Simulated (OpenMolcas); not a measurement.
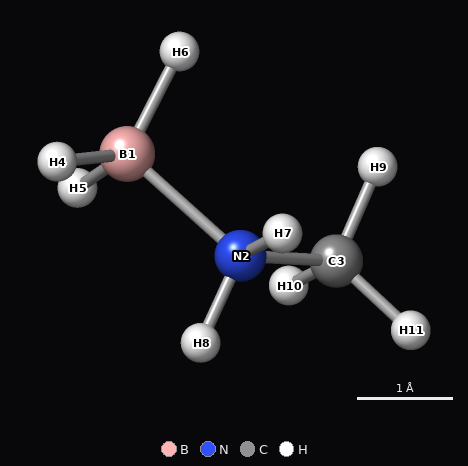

**Figure 1.** The structure as given in the input (ball-and-stick view, seen at a tilt; atoms are numbered from 1 in the order of the input).

## Run report: CH8BN, single-point calculation (part 1 of 2)

CH8BN, SMILES [BH3-][NH2+]C, computed with MC-PDFT (ftPBE)/ANO-R1, sfX2C (OpenMolcas 26.06).

The geometry comes from this level: PBE0-D4/def2-TZVP.

### The input
```
>>> EXPORT MOLCAS_PRINT=2

&GATEWAY
  BasisSet
  B.ANO-R1....
  B1 -0.828400 1.032000 -0.205100 angstrom
  End of Basis
  BasisSet
  N.ANO-R1....
  N2 -0.349500 -0.497500 0.070800 angstrom
  End of Basis
  BasisSet
  C.ANO-R1....
  C3 1.107800 -0.661100 0.155200 angstrom
  End of Basis
  BasisSet
  H.ANO-R1....
  H4 -2.040900 0.991000 -0.245400 angstrom
  H5 -0.325100 1.341700 -1.265700 angstrom
  H6 -0.402900 1.677500 0.731200 angstrom
  H7 -0.783500 -0.815200 0.932300 angstrom
  H8 -0.721000 -1.084700 -0.669900 angstrom
  H9 1.475700 -0.024100 0.957600 angstrom
  H10 1.543500 -0.317100 -0.781300 angstrom
  H11 1.389800 -1.699400 0.341100 angstrom
  End of Basis
  RICD
  Finite
  RX2C

&SEWARD

&RASSCF
  FileOrb=$CurrDir/step2.RasOrb
  Spin=1
  Nactel=2 0 0
  Inactive=12
  Ras2=2
  OrbListing=Nothing

&MCPDFT
  KSDFT=FT:PBE
```

Hardware: 1 thread of Intel Xeon @ 2.50GHz (Skylake/Cascade Lake), 176 GiB of memory available, shared host.

Launched with:
```bash
export MOLCAS_MEM=1860
pymolcas step5.input > step5.log
```

### The program's output
```
--- Start Module: gateway ---

                                              &GATEWAY

                       available to each process: 1.9 GB of memory, 1 thread

++    Symmetry information:
      ---------------------

                    Character Table for C1

                             E
                    a        1  x, y, xy, Rz, z, xz, Ry, yz, Rx, I
--

++    Basis set information:
      ----------------------

      Basis set label: B.ANO-R...3S2P1D.

      Electronic valence basis set:
      ------------------
      Associated Effective Charge   5.000000 au
      Associated Actual Charge      5.000000 au
      Nuclear Model: Finite nucleus - Gaussian distribution
        Gaussian exponent, Xi/bohr**(-2):  7.11787E+08

      Shell  nPrim  nBasis  Cartesian Spherical Contaminant
         s      12       3        X
         p       7       2        X
         d       3       1                 X

      Basis set label: N.ANO-R...3S2P1D.

      Electronic valence basis set:
      ------------------
      Associated Effective Charge   7.000000 au
      Associated Actual Charge      7.000000 au
      Nuclear Model: Finite nucleus - Gaussian distribution
        Gaussian exponent, Xi/bohr**(-2):  6.28656E+08

      Shell  nPrim  nBasis  Cartesian Spherical Contaminant
         s      13       3        X
         p       8       2        X
         d       4       1                 X

      Basis set label: C.ANO-R...3S2P1D.

      Electronic valence basis set:
      ------------------
      Associated Effective Charge   6.000000 au
      Associated Actual Charge      6.000000 au
      Nuclear Model: Finite nucleus - Gaussian distribution
        Gaussian exponent, Xi/bohr**(-2):  6.80775E+08

      Shell  nPrim  nBasis  Cartesian Spherical Contaminant
         s      12       3        X
         p       7       2        X
         d       3       1                 X

      Basis set label: H.ANO-R...2S1P.

      Electronic valence basis set:
      ------------------
      Associated Effective Charge   1.000000 au
      Associated Actual Charge      1.000000 au
      Nuclear Model: Finite nucleus - Gaussian distribution
        Gaussian exponent, Xi/bohr**(-2):  2.12482E+09

      Shell  nPrim  nBasis  Cartesian Spherical Contaminant
         s       7       2        X
         p       4       1        X
--

++    Molecular structure info:
      -------------------------

                    ************************************************
                    **** Cartesian Coordinates / bohr, angstrom ****
                    ************************************************

     Center  Label                x              y              z                     x              y              z
        1      B1              -1.565449       1.950197      -0.387583             -0.828400       1.032000      -0.205100
        2      N2              -0.660459      -0.940139       0.133793             -0.349500      -0.497500       0.070800
        3      C3               2.093439      -1.249298       0.293285              1.107800      -0.661100       0.155200
        4      H4              -3.856742       1.872719      -0.463739             -2.040900       0.991000      -0.245400
        5      H5              -0.614350       2.535446      -2.391826             -0.325100       1.341700      -1.265700
        6      H6              -0.761371       3.170016       1.381768             -0.402900       1.677500       0.731200
        7      H7              -1.480600      -1.540505       1.761792             -0.783500      -0.815200       0.932300
        8      H8              -1.362493      -2.049786      -1.265928             -0.721000      -1.084700      -0.669900
        9      H9               2.788669      -0.045542       1.809602              1.475700      -0.024100       0.957600
       10      H10              2.916792      -0.599232      -1.476443              1.543500      -0.317100      -0.781300
       11      H11              2.626341      -3.211401       0.644586              1.389800      -1.699400       0.341100

                    ***************************************
                    *    InterNuclear Distances / bohr    *
                    ***************************************

               1 B1            2 N2            3 C3            4 H4            5 H5            6 H6
    1 B1       0.000000
    2 N2       3.073253        0.000000
    3 C3       4.907934        2.775783        0.000000
    4 H4       2.293867        4.299469        6.762006        0.000000
    5 H5       2.294362        4.296576        5.372730        3.830122        0.000000
    6 H6       2.294581        4.296626        5.372621        3.830169        3.829400        0.000000
    7 H7       4.100245        1.919232        3.874928        4.716898        5.883562        4.780242
    8 H8       4.100311        1.919214        3.874969        4.717078        4.780347        5.883703
    9 H9       5.269624        3.937655        2.057082        7.280748        5.991163        4.808912
   10 H10      5.270265        3.937741        2.057288        7.281269        4.809688        5.992118
   11 H11      6.728935        4.027729        2.063309        8.313063        7.262790        7.262403

               7 H7            8 H8            9 H9           10 H10          11 H11
    7 H7       0.000000
    8 H8       3.072523        0.000000
    9 H9       4.523700        5.541481        0.000000
   10 H10      5.541590        4.523351        3.334828        0.000000
   11 H11      4.572419        4.572768        3.377317        3.377358        0.000000

                    *******************************************
                    *    InterNuclear Distances / angstrom    *
                    *******************************************

               1 B1            2 N2            3 C3            4 H4            5 H5            6 H6
    1 B1       0.000000
    2 N2       1.626295        0.000000
    3 C3       2.597167        1.468881        0.000000
    4 H4       1.213862        2.275181        3.578299        0.000000
    5 H5       1.214124        2.273650        2.843126        2.026813        0.000000
    6 H6       1.214240        2.273676        2.843069        2.026838        2.026431        0.000000
    7 H7       2.169756        1.015614        2.050524        2.496075        3.113447        2.529595
    8 H8       2.169791        1.015605        2.050545        2.496170        2.529650        3.113522
    9 H9       2.788565        2.083717        1.088561        3.852806        3.170387        2.544767
   10 H10      2.788904        2.083763        1.088670        3.853082        2.545177        3.170892
   11 H11      3.560799        2.131382        1.091856        4.399084        3.843303        3.843098

               7 H7            8 H8            9 H9           10 H10          11 H11
    7 H7       0.000000
    8 H8       1.625909        0.000000
    9 H9       2.393839        2.932426        0.000000
   10 H10      2.932483        2.393654        1.764715        0.000000
   11 H11      2.419620        2.419804        1.787199        1.787221        0.000000

                    **************************************
                    *    Valence Bond Angles / degree    *
                    **************************************
                          Atom centers                 Phi
                      4 H4       1 B1       5 H5       113.18
                      4 H4       1 B1       6 H6       113.18
                      5 H5       1 B1       6 H6       113.12
                      3 C3       2 N2       7 H7       109.90
                      3 C3       2 N2       8 H8       109.90
                      7 H7       2 N2       8 H8       106.35
                      2 N2       3 C3       9 H9       108.21
                      2 N2       3 C3      10 H10      108.21
                      2 N2       3 C3      11 H11      111.84
                      9 H9       3 C3      10 H10      108.30
                      9 H9       3 C3      11 H11      110.10
                     10 H10      3 C3      11 H11      110.10

           ***************************************************************
           *              Valence Dihedral Angles / degree               *
           ***************************************************************
                    Atom centers                       Phi1     Phi2     Theta
           7 H7       2 N2       3 C3       9 H9        109.90   108.21   -63.10
           7 H7       2 N2       3 C3      10 H10       109.90   108.21   179.77
           7 H7       2 N2       3 C3      11 H11       109.90   111.84    58.34
           8 H8       2 N2       3 C3       9 H9        109.90   108.21  -179.80
           8 H8       2 N2       3 C3      10 H10       109.90   108.21    63.06
           8 H8       2 N2       3 C3      11 H11       109.90   111.84   -58.37
--

            Nuclear Potential Energy             82.52635003 au

--- Stop Module: gateway /rc=_RC_ALL_IS_WELL_ ---

--- Start Module: seward ---

                                              &SEWARD

                       available to each process: 1.9 GB of memory, 1 thread

               SEWARD will generate:
                  Multipole Moment integrals up to order  2
                  Kinetic Energy integrals
                  Nuclear Attraction integrals (finite nuclei - Gaussian type)
                  One-Electron Hamiltonian integrals
                  Velocity integrals
                  Relativistic X2C integrals
                  Orbital angular momentum around ( -0.0245  -0.1454   0.0250 )
                  Velocity quadrupole around ( -0.0245  -0.1454   0.0250 )
                  Atomic mean-field integrals
                  RI decomposed two-electron repulsion integrals stored Cholesky style
                   - acCD auxiliary basis
                   - CD Threshold:   1.00E-04

                   Integrals are discarded if absolute value <: 1.00E-14
                   Integral cutoff threshold is set to       <: 1.00E-16

            Nuclear Potential Energy             82.52635003 au

      Basis set specifications :
      Symmetry species         a
      Basis functions           82

--- Stop Module: seward /rc=_RC_ALL_IS_WELL_ ---
--- Module seward spent 3 seconds ---

--- Start Module: rasscf ---

                                              &RASSCF

                       available to each process: 1.9 GB of memory, 1 thread

      Header of the ONEINT file:
      --------------------------

      OrdInt status: non-squared

      Cartesian coordinates in angstrom:
      -----------------------------------------------------
      No.  Label        X            Y            Z
      -----------------------------------------------------
       1   B1        -0.82840000   1.03200000  -0.20510000
       2   N2        -0.34950000  -0.49750000   0.07080000
       3   C3         1.10780000  -0.66110000   0.15520000
       4   H4        -2.04090000   0.99100000  -0.24540000
       5   H5        -0.32510000   1.34170000  -1.26570000
       6   H6        -0.40290000   1.67750000   0.73120000
       7   H7        -0.78350000  -0.81520000   0.93230000
       8   H8        -0.72100000  -1.08470000  -0.66990000
       9   H9         1.47570000  -0.02410000   0.95760000
      10   H10        1.54350000  -0.31710000  -0.78130000
      11   H11        1.38980000  -1.69940000   0.34110000
      -----------------------------------------------------
      Nuclear repulsion energy =   82.52635003

++    Wave function specifications:
      -----------------------------

      Number of closed shell electrons          24
      Number of electrons in active shells       2
      Max number of holes in RAS1 space          0
      Max nr of electrons in RAS3 space          0
      Number of inactive orbitals               12
      Number of active orbitals                  2
      Number of secondary orbitals              68
      Spin quantum number                      0.0
      State symmetry                             1
--

++    Orbital specifications:
      -----------------------

      Symmetry species                           1
                                                 a
      Frozen orbitals                            0
      Inactive orbitals                         12
      Active orbitals                            2
      RAS1 orbitals                              0
      RAS2 orbitals                              2
      RAS3 orbitals                              0
      Secondary orbitals                        68
      Deleted orbitals                           0
      Number of basis functions                 82
--

++    CI expansion specifications:
      ----------------------------

      Number of CSFs                             3
      Number of spin combinations                3
      Number of determinants                     4
      Number of root(s) required                 1
      Root chosen for geometry opt.              1
      CI root used                               1

      highest root included in the CI            1
      max. size of the explicit Hamiltonian      3
--

++    Optimization specifications:
      ----------------------------
```

Time and hardware: the OpenMolcas run behind this (11 atoms in its input) took 8.7 s (wall time) on one thread of Intel Xeon Platinum 8259CL (Skylake/Cascade Lake). The machine was shared with other jobs.
